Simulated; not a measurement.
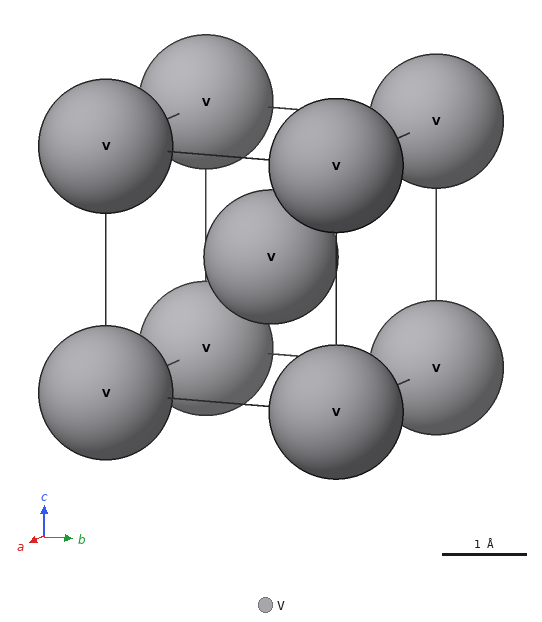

Figure 1. The structure as given in the input (spheres-only view of the cell 2 times as large as that of the calculation, set on its symmetry axes, seen at an oblique angle). An atom can appear more than once, as a periodic image.

# Single-point calculation of V

The run: single-point calculation of V (Im-3m, 1 atom in the cell). Method and program: DFT, PBE, PAW with the program's default frozen-core files, scalar-relativistic, no spin polarisation.

It belongs to a series of runs on one base structure; here: volume scaled by 1.001, to set the pressure.

**Input file**
```yaml
crystal:
  lattice:
    - [-1.499684304, 1.499684304, 1.499684304]
    - [1.499684304, -1.499684304, 1.499684304]
    - [1.499684304, 1.499684304, -1.499684304]
  atoms:
    - { symbol: V, position: [0.0, 0.0, 0.0] }
kpoints:
  mp_grid: { grid: [18, 18, 18] }
scf:
  occupations: { method: fermi_dirac, width: 0.1 }
hamiltonian:
  xc: pbe
  pseudopotentials: { kind: paw }
output:
  forces: true
  stress: true
  eigenvalues: true
```

Launch command:
```bash
dft run input.yaml --threads 1 --pin off --max-ram 3584MiB --backend cpu --events-out ev --progress --plain --runs-dir out
```

**Output**
```
Engine: dft, x86_64-unknown-linux-gnu
Pseudopotentials: kind: paw
Pseudopotential: V, paw, valence charge 13, recommended cutoff 420 eV (normal), V.paw
Functional definition: PBE
  parameter kappa = 0.804
  parameter beta = 0.06672455060314922
  exchange = pbe_x(kappa = kappa, mu = beta*pi^2/3)
  correlation = pbe_c(beta = beta)
Crystal: 1 atoms, lattice volume = 13.491 Å³
Basis set: ecut = 420 eV, 249 PW (Γ), exchange–correlation on 36×36×36 points (8 copies of the dense FFT grid, shifted against one another)
Bands: 11, of which v1, the nominal top of the filled ones, is band 7 counted from 1 (6 counted from 0)
Symmetry: 48 space group operations
Space group: Im-3m (ITA 229), of the structure as read, at distance tolerance 2.4e-5 Å
k-points: 195 of 5832
Non-local potential: V, projectors of the file, l = 0: 3, l = 1: 2, l = 2: 3, l = 3: 1
PAW form: soft (Blöchl's): semilocal exchange-correlation on the pseudo side does not see the compensation charge
PAW one-centre angular grid: V, 590 points (default); XC on 64 Gauss nodes
Initial density: superposition of atomic densities (neutral atoms: chi_scale 0, normalization atom), corrected by the library's trained network
Initial wavefunctions: pseudopotential atomic-orbital guess
Functional: x = pbe(κ = 0.804, μ = 0.2195149727645171), c = pbe(β = 0.06672455060314922)
SCF iter   1: F=—  HF=-2912.439979 eV  |F-HF|=—  |Δ(HF+E_count)|=         —  Δρ=4.41e-3  dr2=7.38e-4  ethr=1.77e-3  ⟨swp⟩=4.0  Hψ=10808  notcnv=0
preconditioner: auto → none  [metal: Δε(μ)=0.011 eV  Ē_g=6.737 eV  σ=0.100 eV  W_gap=0.03  n_scr=0 (ndim 8)  ℏωp=22.6 eV  f_vac=0.000  D(μ)=1.75/eV (n_scr^D=18)]
SCF iter   2: F=—  HF=-2912.439957 eV  |F-HF|=—  |Δ(HF+E_count)|=   2.16e-5  Δρ=2.21e-3  dr2=1.82e-4  ethr=5.67e-6  ⟨swp⟩=1.0  Hψ=3705  notcnv=0
SCF iter   3: F=—  HF=-2912.440048 eV  |F-HF|=—  |Δ(HF+E_count)|=   9.10e-5  Δρ=1.14e-3  dr2=1.38e-4  ethr=1.40e-6  ⟨swp⟩=2.7  Hψ=3370  notcnv=0
SCF iter   4: F=—  HF=-2912.440004 eV  |F-HF|=—  |Δ(HF+E_count)|=   4.39e-5  Δρ=2.86e-5  dr2=5.51e-8  ethr=1.06e-6  ⟨swp⟩=2.9  Hψ=3382  notcnv=0
SCF iter   5: F=—  HF=-2912.440002 eV  |F-HF|=—  |Δ(HF+E_count)|=   2.63e-6  Δρ=1.60e-5  dr2=2.39e-8  ethr=4.24e-10  ⟨swp⟩=2.0  Hψ=3418  notcnv=0
SCF iter   6: F=-2912.440002 eV  HF=-2912.440002 eV  |F-HF|=3.00e-11  |Δ(HF+E_count)|=   5.84e-9  Δρ=1.35e-6  dr2=8.37e-11  ethr=1.83e-10  ⟨swp⟩=1.9  Hψ=6512  notcnv=0
SCF 1 converged in 6 iterations: F = -2912.440002 eV  dr2 = 8.37e-11
  greatest PAW one-centre occupation: 1.000 electrons in one spin orbital (limit 2), on the V atom at site 0 (counted from 0), in its partial waves of l = 0
SCF converged after 6 iterations
Free energy (F): -2912.440002 eV
Harris-Foulkes:  -2912.440002 eV  (|F-HF|=3.00e-11)
Internal energy: -2912.383102 eV  (E = F + TS)
E sigma→0 (E₀):  -2912.411552 eV
Entropy (-TS):   -0.056900 eV (-56.900 meV/atom)
Fermi energy:    16.522679 eV
--- Per-component energies (eV) ---
  E_band       = -144.713853
  E_kinetic    = 336.436212
  E_local      = -894.956456  (includes V_loc(G=0)·N_el)
  E_nonlocal   = -45.584336
  E_hartree    = 411.297719
  E_xc         = -130.509500
  E_vxc        = -165.459315  (∫ρ·V_xc dr)
  E_paw        = -1112.719531  (= ΣΔE_a)
  E_vpaw       = -197.745406  (= ΣTr[D̂ρ^β])
  E_aug_tail   = 0.000255  (compensation charges beyond the density's cutoff)
  E_ewald      = -1476.347465
  E_smearing   = -0.056900  (= −TS)
  E_closure    = 0.000000  (closes the sum)
  Σ components = -2912.440002   (vs F -2912.440002, Δ=0.00e0)
--- Forces (eV/Å), atoms counted from 1 ---
  atom   1  V     -0.00000000    -0.00000000     0.00000000
  max |Σ_I F_I| component: 3.18e-32 eV/Å
--- Stress (GPa, compression-positive) ---
       -0.182064       0.000000      -0.000000
       -0.000000      -0.182064      -0.000000
        0.000000       0.000000      -0.182064
  P = ⅓ Tr σ = -0.1821 GPa (-1.821 kbar)
--- Band table (eV; the first three rows and the last of 195) ---
  k-point 0: bands = ["-47.1873", "-20.4881", "-20.4881", "-20.4881", "9.9100", "16.9187", "16.9187", "16.9187", "18.9301", "18.9301", "37.0235"]
  k-point 1: bands = ["-47.1815", "-20.5164", "-20.4967", "-20.4883", "10.0347", "16.8654", "16.9079", "17.0079", "18.8679", "18.9336", "36.7841"]
  k-point 2: bands = ["-47.1646", "-20.5975", "-20.5216", "-20.4889", "10.3985", "16.7148", "16.8583", "17.2700", "18.7239", "18.9462", "36.0783"]
  k-point 194: bands = ["-46.8549", "-21.1018", "-21.1018", "-21.1018", "13.5137", "13.5137", "20.2312", "20.2312", "20.2312", "26.6944", "26.6944"]
```

**Results in brief**

| quantity | value |
| --- | --- |
| outcome | converged |
| space group (tolerance 0.01 Å) | Im-3m (229) |
| electrons treated | 13 |
| free energy | −2912.4400 eV |
| Fermi energy | 16.523 eV |
| pressure | −0.18 GPa |
| largest force (length of the vector) | under 0.001 eV/Å |
| hardware | 1 thread of Intel Xeon (Sapphire Rapids), 32 GiB of memory available, shared host |
| wall time | 1.2 s |
| peak memory | 0.36 GiB |

The run has no spin polarisation, so a magnetic state may lie lower.
